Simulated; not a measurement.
# Ta(100) / 1 layer CaO / Ta(100) under bias, part 2 of 2

Wanted: I(V), the biased transmission and the potential profile of Ta(100) / 1 layer CaO / Ta(100).

unnamed code; plane-wave DFT, PBE+D3(BJ), PAW files; relaxation of a short slab with its lowest layers held; PAW set soft_1 (the session's first sound run).

So far. Step 2 (Relaxation of a short slab): The largest force component on a free atom ends at 0.0054 eV/Å, under the tolerance of 0.03, after 8 steps.

### Step 3. The bias sweep

This step: plane-wave DFT, PBE, PAW files; density and current solved under bias between two reservoirs (Landauer), middle relaxed in a short slab, bulk layers laid on; PAW set soft_1.

System of this step: Ta(100) / 1 layer CaO / Ta(100). The cell holds 31 atoms: 29 Ta, 1 O and 1 Ca. Cell: a = 3.303 Å, b = 3.303 Å, c = 62.680 Å, α = 90.0°, β = 90.0°, γ = 90.0°. It derives from CaO and Ta. Regions: left lead, 15 atoms (15 Ta); barrier, 2 atoms (1 O and 1 Ca); right lead, 14 atoms (14 Ta). Vacuum lies along c.

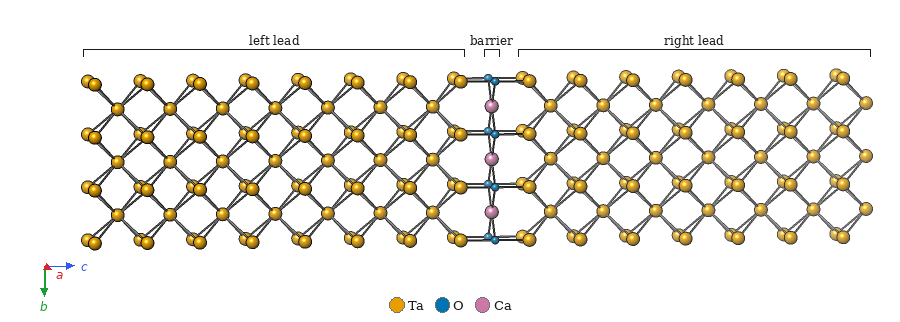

The cell of this step (tantalum orange, oxygen blue, calcium pink). 1×3×1 cells are drawn. Some periodic images of atoms are drawn too.

input.yaml reads:

```yaml
crystal:
  lattice:
    - [3.30256, 0.0, 0.0]
    - [0.0, 3.30256, 0.0]
    - [0.0, 0.0, 62.6804408188]
  atoms:
    - { symbol: Ta, position: [0.0, 0.0, 0.1116775809] }
    - { symbol: Ta, position: [0.5, 0.5, 0.1380220031] }
    - { symbol: Ta, position: [0.0, 0.0, 0.1643664254] }
    - { symbol: Ta, position: [0.5, 0.5, 0.1907108477] }
    - { symbol: Ta, position: [0.0, 0.0, 0.2170552699] }
    - { symbol: Ta, position: [0.5, 0.5, 0.2433996922] }
    - { symbol: Ta, position: [0.0, 0.0, 0.2697441144] }
    - { symbol: Ta, position: [0.5, 0.5, 0.2960885367] }
    - { symbol: Ta, position: [0.0, 0.0, 0.3224329589] }
    - { symbol: Ta, position: [0.5, 0.5, 0.3487773812] }
    - { symbol: Ta, position: [0.0, 0.0, 0.3751218034] }
    - { symbol: Ta, position: [0.5, 0.5, 0.4014662257] }
    - { symbol: Ta, position: [0.0, 0.0, 0.4278106479] }
    - { symbol: Ta, position: [0.5, 0.5, 0.453964319] }
    - { symbol: Ta, position: [0.0, 0.0, 0.4785438298] }
    - { symbol: O, position: [0.0, 0.0, 0.5130252065] }
    - { symbol: Ca, position: [0.5, 0.5, 0.5130164517] }
    - { symbol: Ta, position: [0.0, 0.0, 0.5474552877] }
    - { symbol: Ta, position: [0.5, 0.5, 0.5721893521] }
    - { symbol: Ta, position: [0.0, 0.0, 0.5985337743] }
    - { symbol: Ta, position: [0.5, 0.5, 0.6248781966] }
    - { symbol: Ta, position: [0.0, 0.0, 0.6512226188] }
    - { symbol: Ta, position: [0.5, 0.5, 0.6775670411] }
    - { symbol: Ta, position: [0.0, 0.0, 0.7039114633] }
    - { symbol: Ta, position: [0.5, 0.5, 0.7302558856] }
    - { symbol: Ta, position: [0.0, 0.0, 0.7566003078] }
    - { symbol: Ta, position: [0.5, 0.5, 0.7829447301] }
    - { symbol: Ta, position: [0.0, 0.0, 0.8092891523] }
    - { symbol: Ta, position: [0.5, 0.5, 0.8356335746] }
    - { symbol: Ta, position: [0.0, 0.0, 0.8619779969] }
    - { symbol: Ta, position: [0.5, 0.5, 0.8883224191] }
kpoints:
  mp_grid: { grid: [6, 6, 1] }
hamiltonian:
  xc: pbe
  pseudopotentials: { kind: paw, paw: { folder: soft_1 } }
scf:
  occupations: { method: fermi_dirac, width: 0.1 }
  max_iter: 80
output:
  current_voltage:
    leads: [[5, 7], [24, 26]]
    bias: [0.25, 0.5, 1.0]
    kmesh: [16, 16]
    de: 0.036
    electrode_ends: [14, 17]
  write_potential: true
  write_density: true
  volumetric_format: npy
  elf: true
```

The run is started by

```
> dft run input.yaml --threads 4 --pin off --max-ram 15360MiB --backend cpu --events-out ev --progress --plain --runs-dir out
```

Numbers of over 12 decimals in the logs are rounded to 6 here.

The program printed:

```text
[...]
Crystal: 31 atoms, lattice volume = 683.649 Å³
Basis set: ecut = 420 eV, 13497 PW (Γ)
Bands: 236, of which v1, the nominal top of the filled ones, is band 197 counted from 1 (196 counted from 0)
Symmetry: 8 space group operations
[...]
k-points: 10 of 36
[...]
SCF iter   1: F=—  HF=-290458.622877 eV  |F-HF|=—  |Δ(HF+E_count)|=         —  Δρ=5.43e-2  dr2=7.35e2  ethr=3.10e-3  ⟨swp⟩=9.7  Hψ=10726  notcnv=0  defer=39
[...]
SCF iter  13: F=-290446.139540 eV  HF=-290446.139540 eV  |F-HF|=3.61e-9  |Δ(HF+E_count)|=   2.54e-7  Δρ=1.10e-6  dr2=1.95e-8  ethr=2.54e-11  ⟨swp⟩=20.6  Hψ=10010  notcnv=0
SCF 1 converged in 13 iterations: F = -290446.139540 eV  dr2 = 1.95e-8
[...]
bias +0 V, iteration  1: dr2 4.44e-1 eV, mean Fermi level 13.9229 eV
bias +0 V, iteration  2: dr2 9.37e-3 eV, mean Fermi level 13.9217 eV
bias +0 V, iteration  3: dr2 8.60e-4 eV, mean Fermi level 13.9224 eV
bias +0 V, iteration  4: dr2 3.78e-5 eV, mean Fermi level 13.9225 eV
bias +0 V, iteration  5: dr2 9.40e-6 eV, mean Fermi level 13.9225 eV
bias +0 V, iteration  6: dr2 5.19e-7 eV, mean Fermi level 13.9225 eV
bias +0 V, iteration  7: dr2 2.51e-8 eV, mean Fermi level 13.9225 eV
bias +0.25 V, iteration  1: dr2 2.67e2 eV, mean Fermi level 13.9282 eV
bias +0.25 V, iteration  2: dr2 3.47e1 eV, mean Fermi level 13.9211 eV
bias +0.25 V, iteration  3: dr2 1.91e-1 eV, mean Fermi level 13.9189 eV
bias +0.25 V, iteration  4: dr2 2.79e-3 eV, mean Fermi level 13.9188 eV
bias +0.25 V, iteration  5: dr2 6.80e-5 eV, mean Fermi level 13.9187 eV
bias +0.25 V, iteration  6: dr2 1.19e-5 eV, mean Fermi level 13.9187 eV
bias +0.25 V, iteration  7: dr2 2.27e-6 eV, mean Fermi level 13.9187 eV
bias +0.25 V, iteration  8: dr2 1.72e-7 eV, mean Fermi level 13.9187 eV
bias +0.25 V, iteration  9: dr2 4.22e-8 eV, mean Fermi level 13.9186 eV
bias +0.5 V, iteration  1: dr2 2.61e-1 eV, mean Fermi level 13.9123 eV
bias +0.5 V, iteration  2: dr2 1.93e-2 eV, mean Fermi level 13.9125 eV
bias +0.5 V, iteration  3: dr2 1.15e-3 eV, mean Fermi level 13.9123 eV
bias +0.5 V, iteration  4: dr2 4.59e-5 eV, mean Fermi level 13.9124 eV
bias +0.5 V, iteration  5: dr2 1.48e-5 eV, mean Fermi level 13.9124 eV
bias +0.5 V, iteration  6: dr2 3.17e-6 eV, mean Fermi level 13.9124 eV
bias +0.5 V, iteration  7: dr2 3.86e-7 eV, mean Fermi level 13.9124 eV
bias +0.5 V, iteration  8: dr2 4.48e-8 eV, mean Fermi level 13.9124 eV
bias +1 V, iteration  1: dr2 2.34e0 eV, mean Fermi level 13.8973 eV
bias +1 V, iteration  2: dr2 5.03e-1 eV, mean Fermi level 13.8953 eV
bias +1 V, iteration  3: dr2 5.01e-2 eV, mean Fermi level 13.8952 eV
bias +1 V, iteration  4: dr2 2.86e-2 eV, mean Fermi level 13.8951 eV
bias +1 V, iteration  5: dr2 4.98e-4 eV, mean Fermi level 13.8951 eV
bias +1 V, iteration  6: dr2 9.07e-4 eV, mean Fermi level 13.8951 eV
bias +1 V, iteration  7: dr2 7.28e-5 eV, mean Fermi level 13.8951 eV
bias +1 V, iteration  8: dr2 6.83e-5 eV, mean Fermi level 13.8951 eV
bias +1 V, iteration  9: dr2 4.53e-6 eV, mean Fermi level 13.8951 eV
bias +1 V, iteration 10: dr2 1.66e-6 eV, mean Fermi level 13.8951 eV
bias +1 V, iteration 11: dr2 8.54e-8 eV, mean Fermi level 13.8951 eV
transmission: 206 of 2025 steps passed
transmission: 405 of 2025 steps passed
[...]
transmission: 2025 of 2025 steps passed
[...]
SCF converged after 13 iterations
Free energy (F): -290446.139540 eV
[...]
Internal energy: -290444.834332 eV  (E = F + TS)
E sigma→0 (E₀):  -290445.486936 eV
Entropy (-TS):   -1.305208 eV (-42.103 meV/atom)
Fermi energy:    13.915152 eV
[...]
--- Band table (eV; the first three rows and the last of 10) ---
  k-point 0: bands = [... 193 lower, 14.6494, 14.6604, 14.6749, 14.6776, 14.6776, 14.7315, 14.7531, 14.7615, ... 35 higher]
  k-point 1: bands = [... 193 lower, 14.3269, 14.3326, 14.3718, 14.4429, 14.5080, 14.5575, 14.5664, 14.7134, ... 35 higher]
  k-point 2: bands = [... 193 lower, 14.0119, 14.0887, 14.1248, 14.1516, 14.1577, 14.1734, 14.1772, 14.2461, ... 35 higher]
  k-point 9: bands = [... 193 lower, 13.8715, 13.8715, 14.1373, 14.1373, 14.3746, 14.3746, 14.6207, 14.6207, ... 35 higher]
--- Current–voltage curve ---
  leads      : [5, 7] from 7.00 to 26.82 and [24, 26] from 35.87 to 55.68 Å, reservoirs outside 19.61 and 43.07
  electrodes : end at 30.00 and 34.31 Å
  density    : 362 bands, filled at a thermal energy of 1.000e-1 eV; current at 300 K
  bias (V)   current (A)   every other point   every other energy   edges, levels   drop (V)   electrons moved   misfit (meV)   iterations
        +0      0.0000e0            0.0000e0             0.0000e0        0.0000e0     +0.000            0.00e0           68.4   7
     +0.25     8.7465e-6           9.2487e-6            8.7593e-6       3.3893e-8     +0.210           3.34e-3           71.8   9
      +0.5     1.5665e-5           1.6419e-5            1.5672e-5       5.8130e-8     +0.429           6.18e-3           74.2   8
        +1     1.9671e-5           1.7939e-5            1.9673e-5       6.1162e-8     +0.899           9.90e-3           78.5   11
  At 0 V the conductance is 3.8702e-5 S, 3.5484e14 S/m².
```

Wall time 28 min (4 threads of Arm Neoverse V1, shared host); peak memory 6 GiB.

This run has no spin polarisation although its electron count is odd.

Numbers from this step:

- free energy: -290446.1395 eV
- energy at zero smearing: -290445.4869 eV
- Fermi energy: 13.92 eV
- conductance at 0 V: 3.55e14 S/m²
- conductance at 0 V per cell: 0.4995 G₀
- current at 0.25 V: 8.75e-6 A
- voltage drop at 0.25 V: 0.2103 V
- current at 0.5 V: 1.57e-5 A
- voltage drop at 0.5 V: 0.4295 V
- current at 1 V: 1.97e-5 A
- voltage drop at 1 V: 0.8989 V
- cell area: 10.91 Å²
- I/V at the lowest positive bias, per cell: 0.4515 G₀

Cell area 10.907 Å². Table of current through one cell, I by bias:

```
bias (V)  current through one cell, I (μA)
   0.000                                 0
   0.250                              8.75
   0.500                              15.7
   1.000                              19.7
```

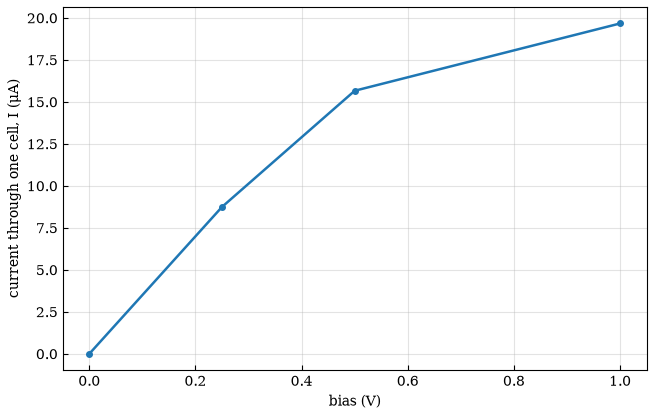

Current through one cell, I, plotted against bias.

Curves for up to five of the biases; the window between the two Fermi levels is ±V/2. The transmission per spin, zone mean by energy, zero at the mean Fermi level; read off at these points:

```
energy (eV)    0 V  0.25 V  0.5 V    1 V
      -0.60      -       -      -  0.226
      -0.40      -       -  0.360  0.215
      -0.25  0.527   0.519  0.392  0.237
      -0.20  0.565   0.510  0.435  0.227
      -0.14  0.529   0.503  0.463  0.253
       0.00  0.486   0.445  0.379  0.282
       0.04  0.498   0.437  0.381  0.318
       0.07  0.504   0.424  0.381  0.307
       0.14  0.471   0.454  0.420  0.295
       0.20  0.433   0.423  0.399  0.293
       0.40      -       -  0.342  0.235
       0.60      -       -      -  0.165
```

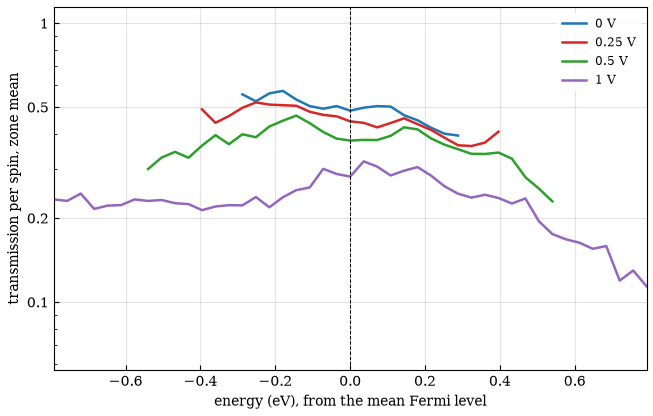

Transmission per spin, zone mean against energy.

Open channels of the leads at 0 V, zone mean against energy, zero at the Fermi level:

```
energy (eV)  channels left  channels right
     -0.288           3.15            3.25
     -0.252           3.01            3.01
     -0.216           2.90            2.93
     -0.180           2.82            2.87
     -0.144           2.78            2.78
     -0.108           2.71            2.73
     -0.072           2.61            2.61
     -0.036           2.57            2.57
      0.000           2.62            2.56
      0.036           2.53            2.59
      0.072           2.40            2.46
      0.108           2.32            2.34
      0.144           2.17            2.23
      0.180           2.06            2.07
      0.216           2.01            2.01
      0.252           2.00            2.00
      0.288           1.96            1.95
```

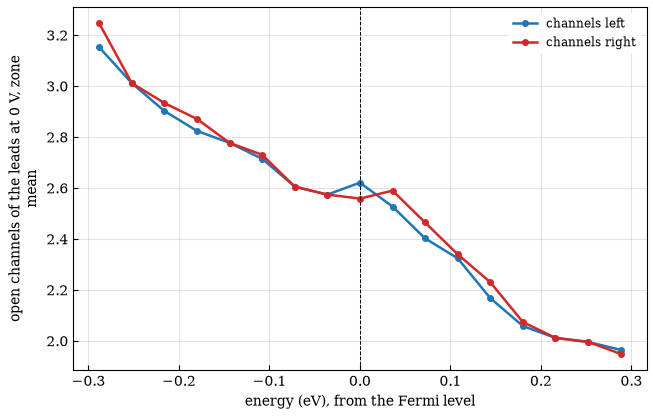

Open channels of the leads at 0 V, zone mean, plotted against energy.

Table of Hartree potential energy less that at 0 V, planar mean by z:

```
z (Å)  0.25 V (eV)  0.5 V (eV)  1 V (eV)
    0     -0.00429     -0.0107   -0.0252
    5        0.119       0.236     0.464
   10        0.121       0.240     0.473
   15        0.116       0.229     0.454
   20        0.107       0.214     0.430
   25        0.102       0.204     0.419
   30       0.0883       0.178     0.365
   35      -0.0812      -0.150    -0.260
   40       -0.112      -0.231    -0.486
   45       -0.116      -0.239    -0.502
   50       -0.127      -0.257    -0.524
   55       -0.129      -0.260    -0.527
   60      -0.0758      -0.154    -0.310
```

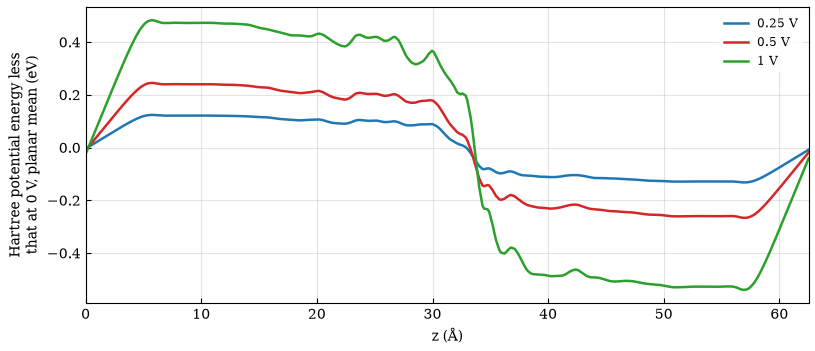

Hartree potential energy less that at 0 V, planar mean against z.

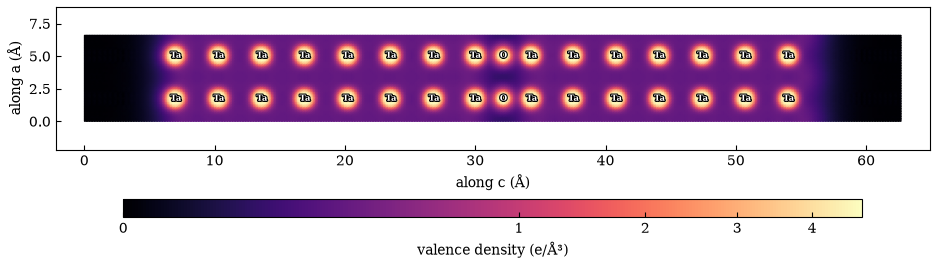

Valence density in the ca plane at fractional y = 0.000, with atoms of Ta and O within 0.2 Å of it. It is the smooth field of the valence electrons, not physical close to the nuclei. The map starts off the cell's origin, so that atoms lie inside it. The colour scale is stretched toward low values.

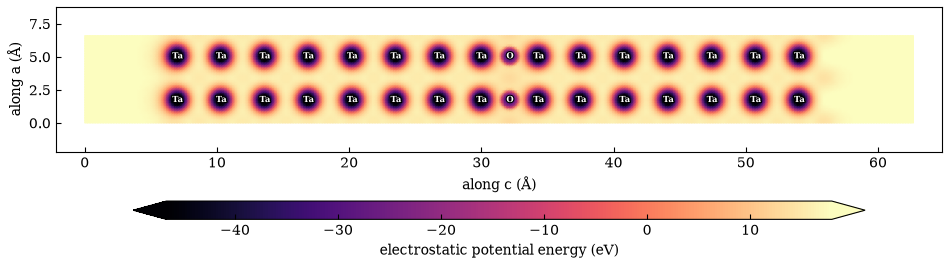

Electrostatic potential energy in the ca plane at fractional y = 0.000, with atoms of Ta and O within 0.2 Å of it. With pseudopotentials it is smooth inside the atoms' cores, unlike the true potential. The map starts off the cell's origin, so that atoms lie inside it.

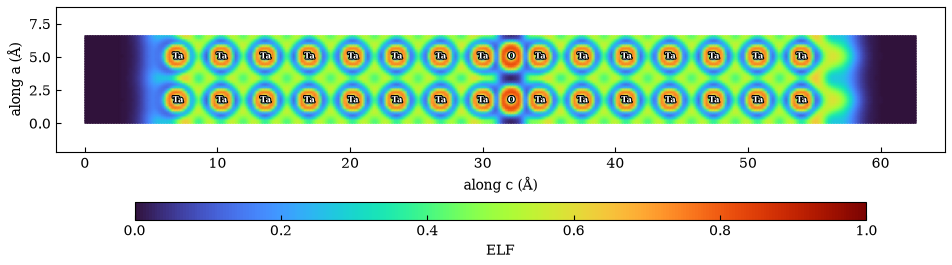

ELF in the ca plane at fractional y = 0.000, with atoms of Ta and O within 0.2 Å of it. It is the smooth field of the valence electrons, not physical close to the nuclei. The map starts off the cell's origin, so that atoms lie inside it.

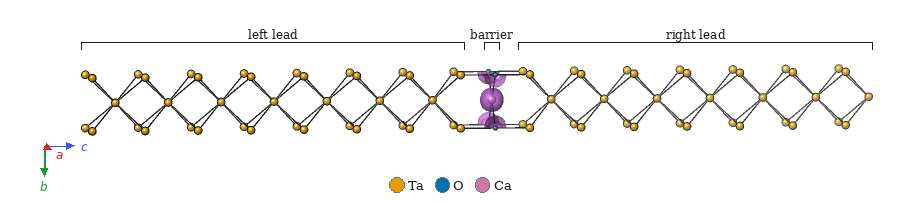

Surface of ELF = 0.78.

The biased cycles converged, and the potential of a lead differs from one period to the next by at most 79 meV, more than the few hundredths of an eV wanted.

By hand: at 1 V the transmission averages 0.255 per spin between −V/2 and V/2, so I ≈ G0 T V = 7.748×10⁻⁵ S × 0.255 × 1 V = 2.0e-5 A, against 2.0e-5 A from the program's sum.

### Step 4. Slope of the curve

This step: plane-wave DFT, PBE, PAW files; density and current solved under bias between two reservoirs (Landauer), differences of the sweep; PAW set soft_1.

The dI/dV by differences by bias:

```
bias (V)  dI/dV by differences (G0 a cell)
   0.125                             0.452
   0.375                             0.357
   0.750                             0.103
```

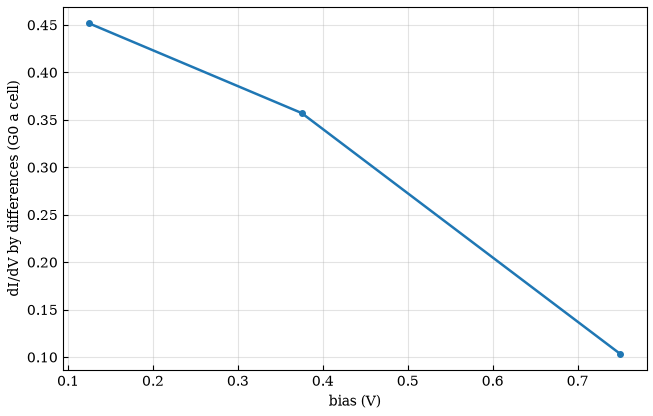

dI/dV by differences, plotted against bias.

### Step 5. Results

| Property | Result |
| --- | --- |
| conductance at 0 V | 3.5e14 S/m² |
| current density at 0.25 V | 8.02e13 A/m² |
| current density at 0.5 V | 1.44e14 A/m² |
| current density at 1 V | 1.80e14 A/m² |
| voltage drop at 1 V | 0.899 V |

What this shows: The junction passes 1.8e14 A/m² at 1 V and has a conductance of 3.5e14 S/m² at 0 V. With 0.50 G0 per surface cell the junction passes 20 % of the leads' 2.6 channels, far from deep tunnelling. 89.9 % of the bias falls between the cuts in the two leads at 1 V, the rest at the reservoirs. I/V changes by a factor of 0.56 from 0.25 to 1 V: the curve is sublinear. The leads' potential fails to repeat by up to 79 meV, more than the few hundredths of an eV wanted. On every other k-point the current differs by up to 8.8 % (at 1 V), a sign, though no proof, that the mesh serves. So thin a layer is no tunnel barrier yet. Spin-orbit coupling is left out, which matters for Ta. The CaO is strained by -2.9 % in plane.

[Logs are printed without paths, hosts, clocks, repeated set-up lines and the standing remarks that a program may print on its own settings, such as how far it seeks lower states.]

[Hosts, paths, dates, database ids (printed as entryN), source tags and the programs' standing remarks are cut or masked in the printed files.]
